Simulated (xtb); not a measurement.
**Geometry relaxation of C2H4GeN (part 1 of 3)**

The run: geometry relaxation of C2H4GeN, multiplicity 2, SMILES [C]#[C][GeH2][NH2]. Method and program: GFN2-xTB (xtb 6.7.1).

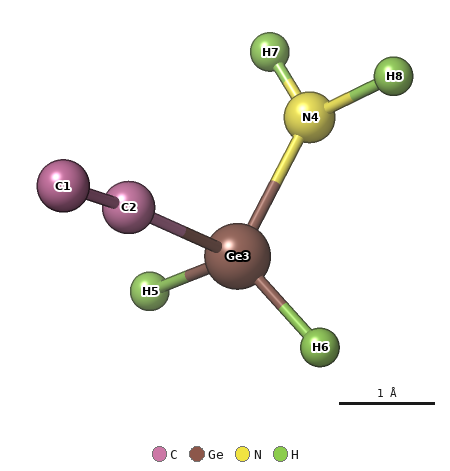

**Figure 1.** The input geometry (ball-and-stick view, seen at a tilt; atoms are numbered from 1 in the order of the input). Sticks mark near contacts. Bond lengths as drawn: C–C 1.25 Å, C–Ge 1.86 Å, Ge–H 1.34 to 1.58 Å, Ge–N 1.78 Å and H–N 0.91 to 1.20 Å.

The input (struc.tmol):
```
$coord
      4.038325831064     -0.985624454821      3.577157067610  c
      2.467415400924     -0.163688076915      2.017339329822  c
     -0.061491688095      1.308692033087      0.071563928340  ge
     -1.656420537279     -1.136519085872     -1.582891293770  n
      1.322241369401      2.595160886949     -2.245164711407  h
     -1.585782574741      2.851823489195      1.378309543518  h
     -0.990613331790     -2.182576982159     -2.772530581006  h
     -3.115440283581     -2.296754234609     -0.289619425860  h
$end
```

Run on 1 thread of Intel Xeon @ 2.50GHz (Skylake/Cascade Lake), 189 GiB of memory available, shared host.

Run as:
```bash
xtb struc.tmol --ohess loose --chrg 0 -u 1 --gfn 2 > out.txt 2> xtb.err
```

Log:
```
* xtb version 6.7.1
   ID    Z sym.   atoms
    1    6 c      1, 2
    2   32 ge     3
    3    7 n      4
    4    1 h      5-8

           -------------------------------------------------
          |                Calculation Setup                |
           -------------------------------------------------

          program call               : xtb struc.tmol --ohess loose --chrg 0 -u 1 --gfn 2
          coordinate file            : struc.tmol
          omp threads                :                     1

           -------------------------------------------------
          |                 G F N 2 - x T B                 |
           -------------------------------------------------

      * Hamiltonian:
        H0-scaling (s, p, d)           1.850000    2.230000    2.230000
        zeta-weighting                 0.500000
      * Dispersion:
        s8                             2.700000
        a1                             0.520000
        a2                             5.000000
        s9                             5.000000
      * Repulsion:
        kExp                           1.500000    1.000000
        rExp                           1.000000
      * Coulomb:
        alpha                          2.000000
        third order                    shell-resolved
        anisotropic                    true
        a3                             3.000000
        a5                             4.000000
        cn-shift                       1.200000
        cn-exp                         4.000000
        max-rad                        5.000000

          ...................................................
          :                      SETUP                      :
          :.................................................:
          :  # basis functions                  26          :
          :  # atomic orbitals                  25          :
          :  # shells                           13          :
          :  # electrons                        21          :
          :  max. iterations                   250          :
          :  Hamiltonian                  GFN2-xTB          :
          :  restarted?                      false          :
          :  GBSA solvation                  false          :
          :  PC potential                    false          :
          :  electronic temp.          300.0000000     K    :
          :  accuracy                    1.0000000          :
          :  -> integral cutoff          0.2500000E+02      :
          :  -> integral neglect         0.1000000E-07      :
          :  -> SCF convergence          0.1000000E-05 Eh   :
          :  -> wf. convergence          0.1000000E-03 e    :
          :  Broyden damping             0.4000000          :
          :  net charge                          0          :
          :  unpaired electrons                  1          :
          ...................................................

 iter      E             dE          RMSdq      gap      omega  full diag
   1    -10.5951851 -0.105952E+02  0.102E+01    3.33       0.0  T
   2    -10.5937253  0.145986E-02  0.113E+01    4.84       1.0  T
   3    -11.0616247 -0.467899E+00  0.527E+00    4.34       1.0  T
   4    -11.0043257  0.572990E-01  0.423E+00    4.77       1.0  T
   5    -11.0877947 -0.834690E-01  0.209E+00    4.48       1.0  T
   6    -11.1009547 -0.131600E-01  0.107E+00    4.58       1.0  T
   7    -11.1089417 -0.798705E-02  0.494E-01    4.53       1.0  T
   8    -11.1089726 -0.308255E-04  0.228E-01    4.54       1.0  T
   9    -11.1092585 -0.285923E-03  0.466E-02    4.53       1.0  T
  10    -11.1092726 -0.140853E-04  0.187E-02    4.53       1.9  T
  11    -11.1092747 -0.211891E-05  0.426E-03    4.53       8.3  T
  12    -11.1092747 -0.301566E-07  0.216E-03    4.53      16.3  T
  13    -11.1092747 -0.515297E-08  0.599E-04    4.53      59.0  T
  14    -11.1092747 -0.206099E-08  0.182E-04    4.53     193.8  T

   *** convergence criteria satisfied after 14 iterations ***

         #    Occupation            Energy/Eh            Energy/eV
      -------------------------------------------------------------
         1        2.0000           -0.6560685             -17.8525
       ...           ...                  ...                  ...
         5        2.0000           -0.4918828             -13.3848
         6        2.0000           -0.4767505             -12.9730
         7        2.0000           -0.4447755             -12.1030
         8        2.0000           -0.4184199             -11.3858
         9        2.0000           -0.4079309             -11.1004
        10        2.0000           -0.4054125             -11.0318
        11        1.0000           -0.3708470             -10.0913 (HOMO)
        12                         -0.2042677              -5.5584 (LUMO)
        13                         -0.1995333              -5.4296
        14                         -0.1198493              -3.2613
        15                         -0.1014625              -2.7609
        16                         -0.0736604              -2.0044
       ...                                ...                  ...
        25                          1.2895940              35.0916
      -------------------------------------------------------------
                  HL-Gap            0.1665793 Eh            4.5329 eV
             Fermi-level           -0.3378274 Eh           -9.1928 eV

 SCC (total)                   0 d,  0 h,  0 min,  0.013 sec
 SCC setup                      ...        0 min,  0.000 sec (  1.081%)
 Dispersion                     ...        0 min,  0.000 sec (  0.463%)
 classical contributions        ...        0 min,  0.000 sec (  0.170%)
 integral evaluation            ...        0 min,  0.001 sec (  9.191%)
 iterations                     ...        0 min,  0.006 sec ( 44.906%)
 molecular gradient             ...        0 min,  0.006 sec ( 41.718%)
 printout                       ...        0 min,  0.000 sec (  2.279%)

         :::::::::::::::::::::::::::::::::::::::::::::::::::::
         ::                     SUMMARY                     ::
         :::::::::::::::::::::::::::::::::::::::::::::::::::::
         :: total energy             -10.927860839055 Eh    ::
         :: gradient norm              0.281379390349 Eh/a0 ::
         :: HOMO-LUMO gap              4.532852280413 eV    ::
         ::.................................................::
         :: SCC energy               -11.109271346229 Eh    ::
         :: -> isotropic ES            0.005882488706 Eh    ::
         :: -> anisotropic ES          0.004178186185 Eh    ::
         :: -> anisotropic XC          0.005736168645 Eh    ::
         :: -> dispersion             -0.004141063837 Eh    ::
         :: repulsion energy           0.181410507174 Eh    ::
         :: add. restraining           0.000000000000 Eh    ::
         :: total charge               0.000000000888 e     ::
         :::::::::::::::::::::::::::::::::::::::::::::::::::::

      -----------------------------------------------------------
     |                   =====================                   |
     |                        A N C O P T                        |
     |                   =====================                   |
     |               Approximate Normal Coordinate               |
     |                Rational Function Optimizer                |
      -----------------------------------------------------------
      -----------------------------------------------------------
     |                   =====================                   |
     |                        A N C O P T                        |
     |                   =====================                   |
     |               Approximate Normal Coordinate               |
     |                Rational Function Optimizer                |
      -----------------------------------------------------------

          ...................................................
          :                      SETUP                      :
          :.................................................:
          :   optimization level             loose          :
          :   max. optcycles                   200          :
          :   ANC micro-cycles                  20          :
          :   degrees of freedom                18          :
          :.................................................:
          :   RF solver                   davidson          :
          :   write xtbopt.log                true          :
          :   linear?                        false          :
          :   energy convergence         0.5000000E-04 Eh   :
          :   grad. convergence          0.4000000E-02 Eh/α :
          :   maxmium RF displ.          1.0000000          :
          :   Hlow (freq-cutoff)         0.1000000E-01      :
          :   Hmax (freq-cutoff)         5.0000000          :
          :   S6 in model hess.         20.0000000          :
          ...................................................

generating ANC from exact Hessian ...
Using Lindh-Hessian (1995)
 Shifting diagonal of input Hessian by    1.0210545862617600E-002
 Lowest  eigenvalues of input Hessian
    0.010000    0.000000    0.000000    0.000000    0.000000    0.000000
    0.000000    0.017778    0.020459    0.023777    0.025721    0.038324
    0.050365    0.072076    0.127709    0.156498    0.210470    0.242932
 Highest eigenvalues
    0.419035    0.549328    0.917051    1.068004    1.662534    1.914388

........................................................................
.............................. CYCLE    1 ..............................
........................................................................

 iter      E             dE          RMSdq      gap      omega  full diag
   1    -11.1092747 -0.111093E+02  0.429E-05    4.53       0.0  T
   2    -11.1092747  0.481943E-10  0.778E-05    4.53     454.3  T
   3    -11.1092747 -0.569678E-10  0.161E-05    4.53    2197.9  T
     SCC iter.                  ...        0 min,  0.002 sec
     gradient                   ...        0 min,  0.003 sec
 * total energy  :   -10.9278608 Eh     change       -0.1067910E-09 Eh
   gradient norm :     0.2813786 Eh/α   predicted     0.0000000E+00 (-100.00%)
   displ. norm   :     0.2645530 α      lambda       -0.6263208E-01
   maximum displ.:     0.1503935 α      in ANC's #15, #11, #17, ...

........................................................................
.............................. CYCLE    2 ..............................
........................................................................

 iter      E             dE          RMSdq      gap      omega  full diag
   1    -11.1484682 -0.111485E+02  0.824E-01    4.87       0.0  T
   2    -11.1483484  0.119821E-03  0.542E-01    4.84       1.0  T
   3    -11.1443448  0.400359E-02  0.728E-01    4.91       1.0  T
   4    -11.1484234 -0.407854E-02  0.246E-01    4.84       1.0  T
   5    -11.1487497 -0.326344E-03  0.586E-02    4.85       1.0  T
   6    -11.1487499 -0.166694E-06  0.389E-02    4.85       1.0  T
   7    -11.1487553 -0.543269E-05  0.123E-02    4.85       2.9  T
   8    -11.1487560 -0.726059E-06  0.426E-03    4.85       8.3  T
   9    -11.1487561 -0.331199E-07  0.158E-03    4.85      22.4  T
  10    -11.1487561 -0.693904E-08  0.324E-04    4.85     109.2  T
  11    -11.1487561 -0.176181E-09  0.946E-05    4.85     373.6  T
     SCC iter.                  ...        0 min,  0.004 sec
     gradient                   ...        0 min,  0.003 sec
 * total energy  :   -10.9679572 Eh     change       -0.4009638E-01 Eh
   gradient norm :     0.0836400 Eh/α   predicted    -0.3350779E-01 ( -16.43%)
   displ. norm   :     0.2096042 α      lambda       -0.1378600E-01
   maximum displ.:     0.1048005 α      in ANC's #14, #15, #5, ...

........................................................................
.............................. CYCLE    3 ..............................
........................................................................

 iter      E             dE          RMSdq      gap      omega  full diag
   1    -11.1621442 -0.111621E+02  0.648E-01    4.90       0.0  T
   2    -11.1621321  0.121199E-04  0.359E-01    4.90       1.0  T
   3    -11.1606715  0.146055E-02  0.479E-01    4.87       1.0  T
   4    -11.1622001 -0.152859E-02  0.129E-01    4.91       1.0  T
   5    -11.1622401 -0.400028E-04  0.566E-02    4.90       1.0  T
   6    -11.1622549 -0.147894E-04  0.280E-02    4.90       1.3  T
   7    -11.1622579 -0.298955E-05  0.103E-02    4.90       3.4  T
   8    -11.1622580 -0.166160E-06  0.505E-03    4.90       7.0  T
   9    -11.1622581 -0.772263E-07  0.555E-04    4.90      63.7  T
  10    -11.1622581 -0.118229E-08  0.107E-04    4.90     329.2  T
     SCC iter.                  ...        0 min,  0.004 sec
     gradient                   ...        0 min,  0.003 sec
 * total energy  :   -10.9728786 Eh     change       -0.4921352E-02 Eh
   gradient norm :     0.0461987 Eh/α   predicted    -0.7195836E-02 (  46.22%)
   displ. norm   :     0.0865253 α      lambda       -0.2848226E-02
   maximum displ.:     0.0370409 α      in ANC's #5, #12, #11, ...

........................................................................
.............................. CYCLE    4 ..............................
........................................................................
```

The xtb run behind this (8 atoms in its input) needed 0.56 s on one thread of Intel Xeon at 2.5 GHz (Skylake/Cascade Lake). The machine was shared with other jobs.
